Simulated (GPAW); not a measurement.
**Screening of a field by 1T-VO2 monolayer**

Aim: the dipole that a field along the normal induces in 1T-VO2 monolayer.

Method: GPAW, PAW setups; layer in a repeated cell with vacuum, relaxation of atoms and in-plane cell, in the first sound run; inputs show where later runs differ, in GPAW 26.7.0.

## (1) Set-up

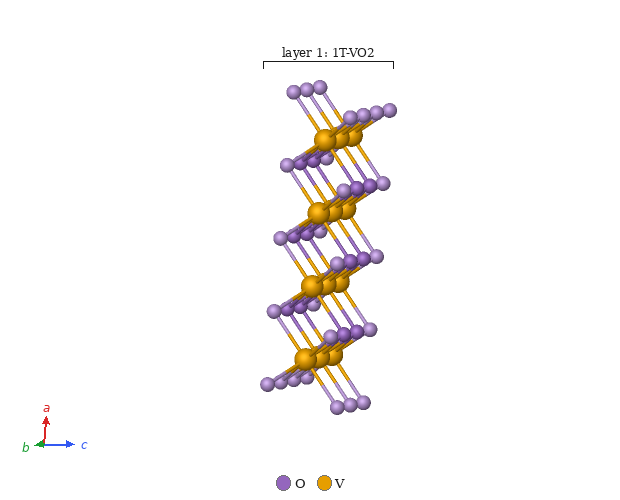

The cell as given, from the side, with the c axis across the page (oxygen purple, vanadium orange). 3×2×1 cells are drawn. Some periodic images of atoms are drawn too.

The cell holds 3 atoms: 2 O and 1 V. Its edges and angles: a = 2.965 Å, b = 2.965 Å, c = 20.282 Å, α = 90.0°, β = 90.0°, γ = 120.0°. Vacuum lies along c.

## (2) Relaxation

Forces are removed first; all later runs use this geometry.

run.py

```python
import json
import numpy as np
from ase import Atoms
from ase.filters import FrechetCellFilter
from ase.optimize import BFGS
from gpaw import GPAW, PW

slab = Atoms(
    ['O', 'V', 'O'],
    positions=[
        [1.48237, 0.85584, 9.00000],
        [0.00000, 0.00000, 10.14078],
        [-0.00000, 1.71169, 11.28155]],
    cell=[[2.96473, 0.0, 0.0], [-1.48237, 2.56753, 0.0], [0.0, 0.0, 20.2816]],
    pbc=[True, True, True],
    magmoms=[0.0, 1.0, 0.0])

slab.calc = GPAW(mode=PW(600), xc='PBE', kpts={'size': (12, 12, 1), 'gamma': True},
                 occupations={'name': 'fermi-dirac', 'width': 0.05}, nbands='160%',
                 convergence={'density': 1e-05}, maxiter=200,
                 symmetry={'tolerance': 1e-3}, txt='slab.txt')
result = {}
# The in-plane cell is free; stress needs a cell that repeats along all three vectors
path = []
opt = BFGS(FrechetCellFilter(slab, mask=[1, 1, 0, 0, 0, 1]), maxstep=0.2)
opt.attach(lambda: path.append((slab.get_potential_energy(), slab.positions.tolist(), slab.get_forces().tolist())))
result['relaxed'] = bool(opt.run(fmax=0.02, steps=45))
result['path'] = path
result['cell'] = slab.cell.tolist()
print('in-plane lattice', slab.cell.cellpar().round(4)[[0, 1, 5]])
energy = slab.get_potential_energy()
fermi = slab.calc.get_fermi_level()
v = slab.calc.get_electrostatic_potential().mean((0, 1)) - fermi
n = slab.calc.get_pseudo_density().mean((0, 1))
L = slab.cell[2, 2]
z = np.arange(len(v)) * L / len(v)
low, high = slab.positions[:, 2].min(), slab.positions[:, 2].max()
below, above = np.interp([low - 6.8, high + 6.8], z, v)
slopes = [np.interp(x, z, np.gradient(v, z)) for x in (low - 6.8, high + 6.8)]
eps = np.array([[slab.calc.get_eigenvalues(k, s) for k in range(len(slab.calc.get_ibz_k_points()))]
                for s in range(slab.calc.get_number_of_spins())]) - fermi
top, bottom = eps[eps < 0].max(), eps[eps > 0].min()
dipole = slab.get_dipole_moment()[2]
print(f'energy {energy:.4f} eV, Fermi level {fermi:.4f} eV, dipole {dipole:.5f} e A')
print(f'potential 6.8 A off the faces, from the Fermi level: lower {below:.4f} eV, upper {above:.4f} eV')
print(f'slope of the potential there: lower {slopes[0]:.5f}, upper {slopes[1]:.5f} eV/A')
print(f'nearest levels on the mesh: {top:.4f} and {bottom:.4f} eV')
print('magnetic moment', round(slab.get_magnetic_moment(), 3))
result.update(energy=energy, fermi=fermi, dipole=dipole, below=below, above=above, slopes=slopes, edges=[top, bottom],
              z=z.tolist(), v=v.tolist(), n=n.tolist(), positions=slab.positions.tolist(),
              forces=slab.get_forces(apply_constraint=False).tolist(), moments=slab.get_magnetic_moments().tolist())
json.dump(result, open('result.json', 'w'))
```

Started as:

```
> OMP_NUM_THREADS=1 OPENBLAS_NUM_THREADS=1 python run.py
```

What it wrote:

```text
Step          Energy          fmax
BFGS:    0      -24.704261        2.635812
BFGS:    1      -24.963613        1.978245
BFGS:    2      -25.166011        0.863895
BFGS:    3      -25.219266        0.179385
BFGS:    4      -25.217097        0.077431
BFGS:    5      -25.215922        0.063021
BFGS:    6      -25.211277        0.062899
BFGS:    7      -25.209631        0.028770
BFGS:    8      -25.209644        0.004414
in-plane lattice [  2.8536   2.8536 120.0001]
energy -25.2030 eV, Fermi level -3.8593 eV, dipole -0.00038 e A
potential 6.8 A off the faces, from the Fermi level: lower 6.6286 eV, upper 6.6309 eV
slope of the potential there: lower -0.00070, upper -0.00026 eV/A
nearest levels on the mesh: -0.0045 and 0.0122 eV
magnetic moment 1.0
```

Run time: 7.4 min. Hardware: 1 thread of INTEL XEON PLATINUM 8581C at 2.10GHz (Emerald Rapids), shared host; peak memory 0.4 GiB.

This step gave:

| Item | Value |
| --- | --- |
| dipole along the normal | -3.81e-4 e·Å |
| levels nearest the Fermi level on the mesh | -0.004541, 0.01225 eV from the Fermi level |
| site moments | -0.008182, 0.9420, -0.008182 μB |
| sum of the site moments | 0.9256 μB |

Table of electrostatic potential energy of an electron (without an applied field's), less the Fermi level, planar mean by z:

```csv
z (Å),"electrostatic potential energy of an electron (without an applied field's), less the Fermi level, planar mean (eV)"
0,6.63
1,6.63
2,6.63
3,6.63
4,6.63
5,6.63
6,6.62
7,6.61
8,6.19
9,-9.91
10,-18.7
11,-12.1
12,5.37
13,6.60
14,6.63
15,6.63
16,6.63
17,6.63
18,6.63
19,6.63
20,6.63
```

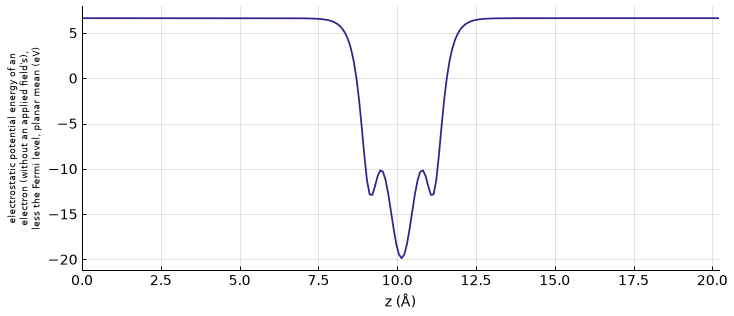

Electrostatic potential energy of an electron (without an applied field's), less the Fermi level, planar mean, plotted against z.

The pseudo valence density, planar mean oscillates, so the rows of the table below give means over windows of 2 Å about each position, cut where the curve ends. Its maxima inside the range that stand out by 2 % of the span (Å: e/Å³): 9.1: 1.07, 10.1: 2.13, 11.2: 1.07. Its minima: 9.5: 0.889, 10.8: 0.889.

Table of pseudo valence density, planar mean by z; means over each step:

```
z (Å)  pseudo valence density, planar mean (e/Å³)
    6                                      1.2e-4
    8                                       0.185
   10                                        1.26
   12                                       0.329
   14                                      3.2e-4
   16                                           0
```

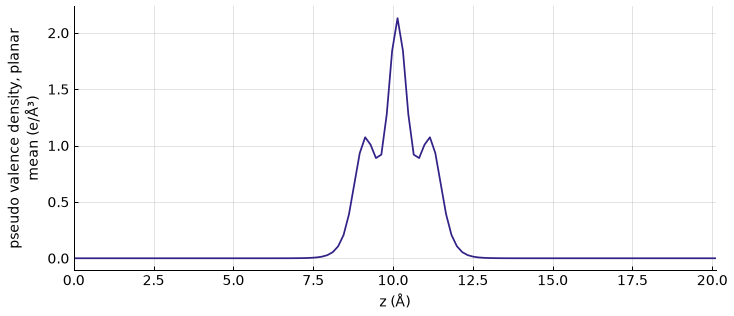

Pseudo valence density, planar mean against z.

Site moment by atom:

| atom | site moment (μB) |
| --- | --- |
| O1 | -0.008 |
| V2 | 0.942 |
| O3 | -0.008 |

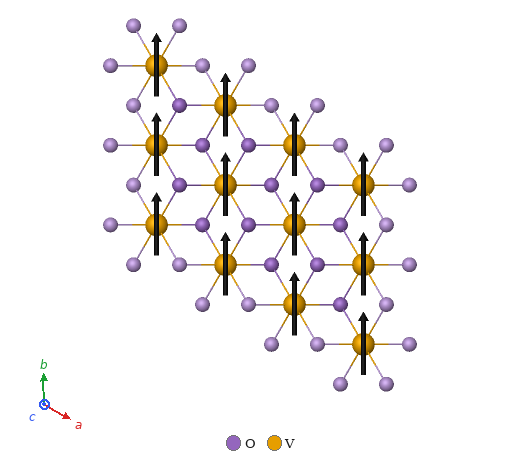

Site moment as arrows, the longest 0.942 μB. Up and down stand for the sign. Arrows give size and sign along the axis of quantisation, drawn up and down the page. 3×2×1 cells are drawn. Some periodic images of atoms are drawn too.

The relaxation lowered the energy of the cell by 0.506 eV (energies extrapolated to zero smearing; the optimiser's log prints free energies). The largest force left on a free atom is 0.0041 eV/Å.

## (3) The slab's potential

The work function is the vacuum plateau of the electrostatic potential less the Fermi level; a dipole layer lets the two faces have plateaus of their own.

This step: GPAW, PAW setups; slab in vacuum (GPAW 26.7.0).

The cell differs from the one that the last finished run ended in (c 20.282 → 20.047 Å).

run.py: that of step 2 with these lines changed.

```diff
@@ -3,4 +3,2 @@
 from ase import Atoms
-from ase.filters import FrechetCellFilter
-from ase.optimize import BFGS
 from gpaw import GPAW, PW
@@ -10,22 +8,15 @@
     positions=[
-        [1.48237, 0.85584, 9.00000],
-        [0.00000, 0.00000, 10.14078],
-        [-0.00000, 1.71169, 11.28155]],
-    cell=[[2.96473, 0.0, 0.0], [-1.48237, 2.56753, 0.0], [0.0, 0.0, 20.2816]],
-    pbc=[True, True, True],
+        [1.42682, 0.82377, 9.00000],
+        [0.00000, -0.00000, 10.02344],
+        [-0.00000, 1.64755, 11.04687]],
+    cell=[[2.85364, -0.0, 0.0], [-1.42682, 2.47132, 0.0], [0.0, 0.0, 20.0469]],
+    pbc=[True, True, False],
     magmoms=[0.0, 1.0, 0.0])
 
-slab.calc = GPAW(mode=PW(600), xc='PBE', kpts={'size': (12, 12, 1), 'gamma': True},
+slab.calc = GPAW(mode=PW(500), xc='PBE', kpts={'size': (12, 12, 1), 'gamma': True},
                  occupations={'name': 'fermi-dirac', 'width': 0.05}, nbands='160%',
                  convergence={'density': 1e-05}, maxiter=200,
+                 poissonsolver={'dipolelayer': 'xy'},
                  symmetry={'tolerance': 1e-3}, txt='slab.txt')
 result = {}
-# The in-plane cell is free; stress needs a cell that repeats along all three vectors
-path = []
-opt = BFGS(FrechetCellFilter(slab, mask=[1, 1, 0, 0, 0, 1]), maxstep=0.2)
-opt.attach(lambda: path.append((slab.get_potential_energy(), slab.positions.tolist(), slab.get_forces().tolist())))
-result['relaxed'] = bool(opt.run(fmax=0.02, steps=45))
-result['path'] = path
-result['cell'] = slab.cell.tolist()
-print('in-plane lattice', slab.cell.cellpar().round(4)[[0, 1, 5]])
 energy = slab.get_potential_energy()
```

What it wrote:

```text
energy -24.5275 eV, Fermi level -3.8208 eV, dipole -0.00020 e A
potential 6.8 A off the faces, from the Fermi level: lower 6.6239 eV, upper 6.6295 eV
slope of the potential there: lower -0.00098, upper 0.00098 eV/A
nearest levels on the mesh: -0.0059 and 0.0114 eV
magnetic moment 1.0
```

Run time: 37 s. Hardware: 1 thread; peak memory 0.24 GiB.

This step gave:

```
dipole along the normal                    : -2.01e-4 e·Å
levels nearest the Fermi level on the mesh : -0.005916, 0.01143 eV from the Fermi level
upper work function                        : 6.629 eV
lower work function                        : 6.624 eV
site moments                               : -0.008339, 0.9423, -0.008339 μB
```

Electrostatic potential energy of an electron (without an applied field's), less the Fermi level, planar mean against z:

| z (Å) | electrostatic potential energy of an electron (without an applied field's), less the Fermi level, planar mean (eV) |
| --- | --- |
| 0 | 6.63 |
| 2 | 6.62 |
| 4 | 6.62 |
| 6 | 6.62 |
| 8 | 5.93 |
| 10 | -19.8 |
| 12 | 5.80 |
| 14 | 6.62 |
| 16 | 6.63 |
| 18 | 6.63 |

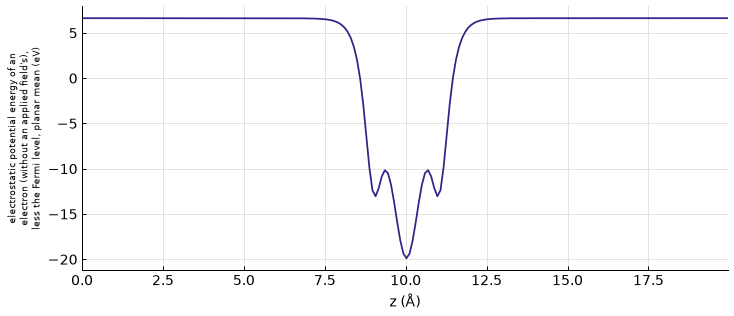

Electrostatic potential energy of an electron (without an applied field's), less the Fermi level, planar mean, plotted against z.

The pseudo valence density, planar mean oscillates, so the rows of the table below give means over windows of 1 Å about each position, cut where the curve ends. Its maxima inside the range that stand out by 2 % of the span (Å: e/Å³): 9.0: 1.06, 9.9: 2.03, 11.1: 1.06. Its minima: 9.4: 0.888, 10.7: 0.888.

Pseudo valence density, planar mean against z; means over each step:

```csv
z (Å),"pseudo valence density, planar mean (e/Å³)"
6,5.8e-5
7,0.00227
8,0.109
9,0.863
10,1.55
11,0.888
12,0.127
13,0.00273
14,7.2e-5
```

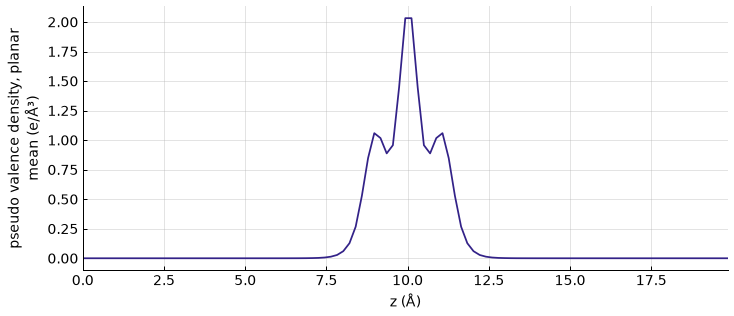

Pseudo valence density, planar mean, plotted against z.

Force by atom:

```csv
atom,x (eV/Å),y (eV/Å),z (eV/Å),size
O1,0.0000,0.0000,-0.0659,0.0659
V2,0.0000,0.0000,0.0000,0.0000
O3,0.0000,0.0000,0.0659,0.0659
```

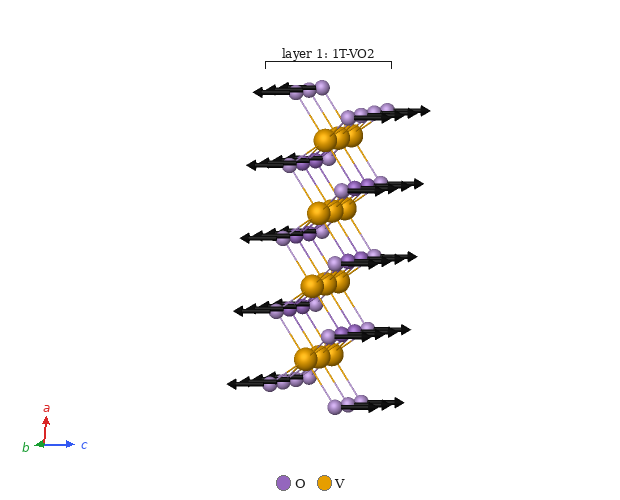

Force as arrows, the longest 0.0659 eV/Å. 3×2×1 cells are drawn. Some periodic images of atoms are drawn too.

The potential is flat to 9.8e-4 eV/Å where it is read, so the vacuum is wide enough.

## (4) In a field

A uniform field along the normal polarises the slab; the atoms stay fixed, so this is the electronic response alone.

run.py: that of step 3 with these lines changed.

```diff
@@ -4,2 +4,3 @@
 from gpaw import GPAW, PW
+from gpaw.external import ConstantElectricField
 
@@ -19,2 +20,3 @@
                  poissonsolver={'dipolelayer': 'xy'},
+                 external=ConstantElectricField(-0.2, [0, 0, 1]),
                  symmetry={'tolerance': 1e-3}, txt='slab.txt')
```

What it wrote:

```text
energy -24.5300 eV, Fermi level -3.8216 eV, dipole -0.02438 e A
potential 6.8 A off the faces, from the Fermi level: lower 6.3149 eV, upper 6.9405 eV
slope of the potential there: lower -0.00097, upper 0.00098 eV/A
nearest levels on the mesh: -0.0055 and 0.0112 eV
magnetic moment 1.0
```

Elapsed: 2.2 min, on 1 thread; peak memory 0.43 GiB.

This step gave:

```
dipole along the normal                                         : -0.02438 e·Å
levels nearest the Fermi level on the mesh                      : -0.005504, 0.01120 eV from the Fermi level
site moments                                                    : -0.008362, 0.9423, -0.008320 μB
potential below the slab, the applied field's own ramp left out : 6.315 eV from the Fermi level
potential above the slab, the applied field's own ramp left out : 6.940 eV from the Fermi level
```

Table of electrostatic potential energy of an electron (without an applied field's), less the Fermi level, planar mean by z:

```csv
z (Å),"electrostatic potential energy of an electron (without an applied field's), less the Fermi level, planar mean (eV)"
0,6.63
2,6.31
4,6.31
6,6.31
8,5.65
10,-19.8
12,6.09
14,6.94
16,6.94
18,6.94
```

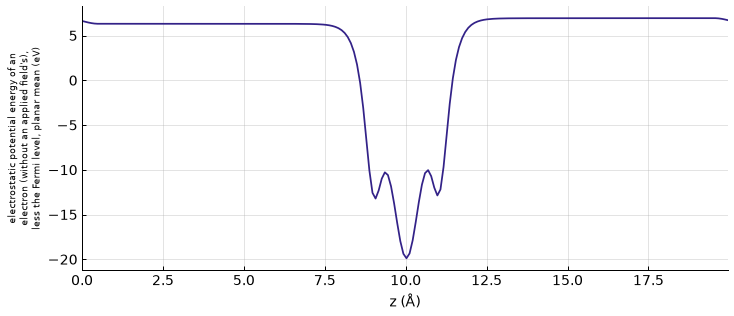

Electrostatic potential energy of an electron (without an applied field's), less the Fermi level, planar mean against z.

Force by atom:

```csv
atom,x (eV/Å),y (eV/Å),z (eV/Å),size
O1,0.000,0.000,-0.012,0.012
V2,0.000,0.000,-0.107,0.107
O3,0.000,0.000,0.122,0.122
```

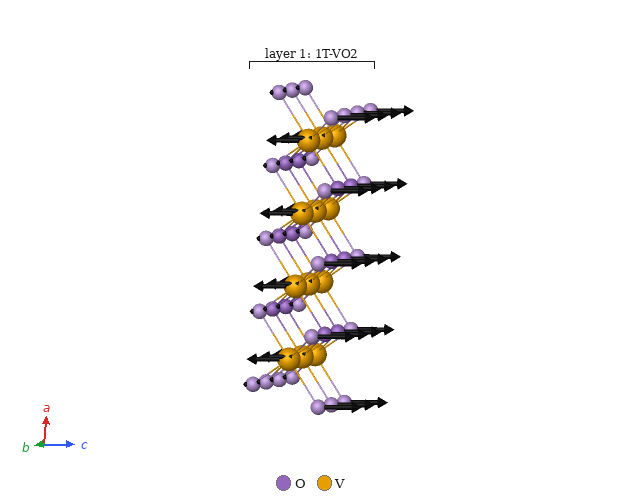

Force as arrows, the longest 0.122 eV/Å. 3×2×1 cells are drawn. Some periodic images of atoms are drawn too.

The dipole is now -0.0244 e Å, against -2.0e-4 in the run without a field.

## (5) Field on

run.py: that of step 4 with these lines changed.

```diff
@@ -20,3 +20,3 @@
                  poissonsolver={'dipolelayer': 'xy'},
-                 external=ConstantElectricField(-0.2, [0, 0, 1]),
+                 external=ConstantElectricField(-0.1, [0, 0, 1]),
                  symmetry={'tolerance': 1e-3}, txt='slab.txt')
```

What it wrote:

```text
energy -24.5282 eV, Fermi level -3.8210 eV, dipole -0.01219 e A
potential 6.8 A off the faces, from the Fermi level: lower 6.4706 eV, upper 6.7833 eV
slope of the potential there: lower -0.00098, upper 0.00098 eV/A
nearest levels on the mesh: -0.0055 and 0.0112 eV
magnetic moment 1.0
```

The job ended after 2.2 min (1 thread; peak memory 0.43 GiB).

Numbers from this step:

```
dipole along the normal                                         : -0.01219 e·Å
levels nearest the Fermi level on the mesh                      : -0.005509, 0.01120 eV from the Fermi level
site moments                                                    : -0.008351, 0.9423, -0.008330 μB
potential below the slab, the applied field's own ramp left out : 6.471 eV from the Fermi level
potential above the slab, the applied field's own ramp left out : 6.783 eV from the Fermi level
```

The electrostatic potential energy of an electron (without an applied field's), less the Fermi level, planar mean by z:

| z (Å) | electrostatic potential energy of an electron (without an applied field's), less the Fermi level, planar mean (eV) |
| --- | --- |
| 0 | 6.63 |
| 2 | 6.47 |
| 4 | 6.47 |
| 6 | 6.47 |
| 8 | 5.79 |
| 10 | -19.8 |
| 12 | 5.95 |
| 14 | 6.78 |
| 16 | 6.78 |
| 18 | 6.78 |

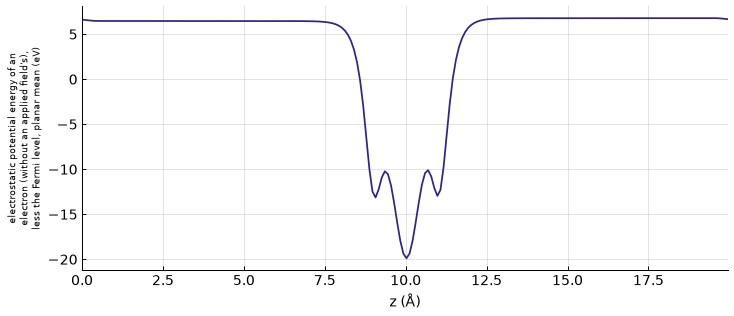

Electrostatic potential energy of an electron (without an applied field's), less the Fermi level, planar mean against z.

Force by atom:

```
atom  x (eV/Å)  y (eV/Å)  z (eV/Å)    size
  O1    0.0000   -0.0001   -0.0390  0.0390
  V2    0.0000    0.0000   -0.0538  0.0538
  O3    0.0000    0.0001    0.0939  0.0939
```

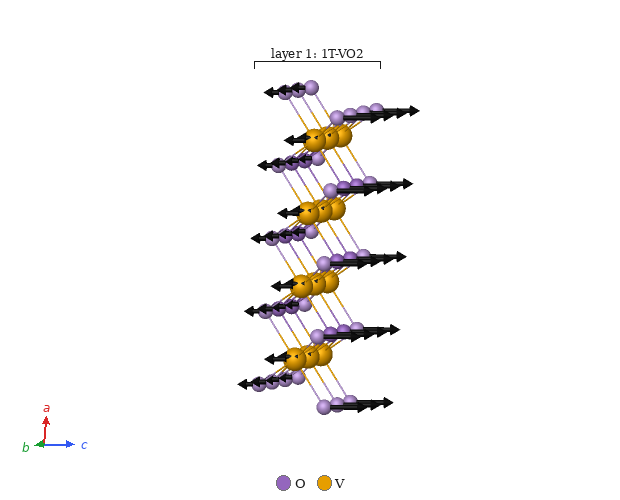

Force as arrows, the longest 0.0939 eV/Å. 3×2×1 cells are drawn. Some periodic images of atoms are drawn too.

The dipole is now -0.0122 e Å, against -2.0e-4 in the run without a field.

## (6) Field on

run.py: that of step 5 with these lines changed.

```diff
@@ -20,3 +20,3 @@
                  poissonsolver={'dipolelayer': 'xy'},
-                 external=ConstantElectricField(-0.1, [0, 0, 1]),
+                 external=ConstantElectricField(-0.05, [0, 0, 1]),
                  symmetry={'tolerance': 1e-3}, txt='slab.txt')
```

What it wrote:

```text
energy -24.5277 eV, Fermi level -3.8209 eV, dipole -0.00609 e A
potential 6.8 A off the faces, from the Fermi level: lower 6.5486 eV, upper 6.7049 eV
slope of the potential there: lower -0.00098, upper 0.00098 eV/A
nearest levels on the mesh: -0.0055 and 0.0112 eV
magnetic moment 1.0
```

Elapsed: 2.2 min, on 1 thread; peak memory 0.43 GiB.

## (7) Field on

run.py: that of step 6 with these lines changed.

```diff
@@ -20,3 +20,3 @@
                  poissonsolver={'dipolelayer': 'xy'},
-                 external=ConstantElectricField(-0.05, [0, 0, 1]),
+                 external=ConstantElectricField(0.05, [0, 0, 1]),
                  symmetry={'tolerance': 1e-3}, txt='slab.txt')
```

What it wrote:

```text
energy -24.5277 eV, Fermi level -3.8209 eV, dipole 0.00610 e A
potential 6.8 A off the faces, from the Fermi level: lower 6.7050 eV, upper 6.5485 eV
slope of the potential there: lower -0.00098, upper 0.00098 eV/A
nearest levels on the mesh: -0.0055 and 0.0112 eV
magnetic moment 1.0
```

Wall time 2.1 min (1 thread); peak memory 0.43 GiB.

[end of part 1 of 2]

[Logs are printed without paths, hosts, clocks, repeated set-up lines and the standing remarks that a program may print on its own settings, such as how far it seeks lower states.]

[Hosts, paths, dates, database ids (printed as entryN), source tags and the programs' standing remarks are cut or masked in the printed files.]
